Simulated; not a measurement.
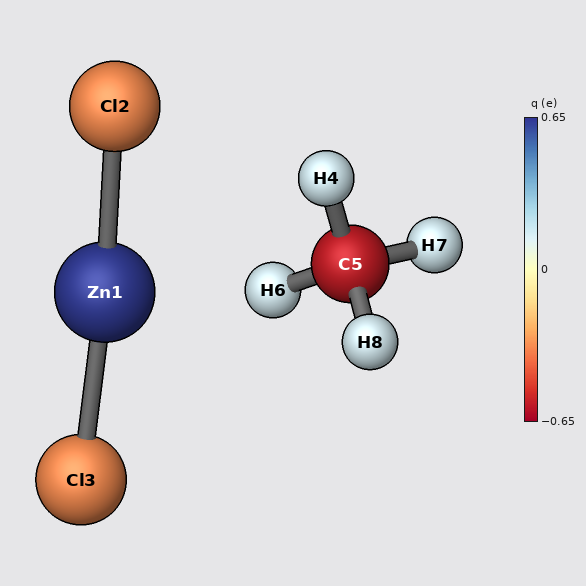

Atoms are coloured by their Mulliken charges. The geometry was computed by an optimisation with PBE0-D4/def2-TZVP. Properties computed with RKS PBE0-D4/def2-TZVP.

Give the Mulliken charges atom by atom.

```tsv
atom	value (e)
Zn1	0.63
Cl2	−0.32
Cl3	−0.32
H4	0.15
C5	−0.57
H6	0.14
H7	0.15
H8	0.14
```

Mulliken values depend strongly on the basis set and can even reverse the polarity of a bond.

Cost: the PBE0-D4/def2-TZVP vibrational analysis behind this (8 atoms in its input) took 2 min of wall time on 8 threads of Intel Xeon at 2.5 GHz. The host was shared, and the program was a development build.
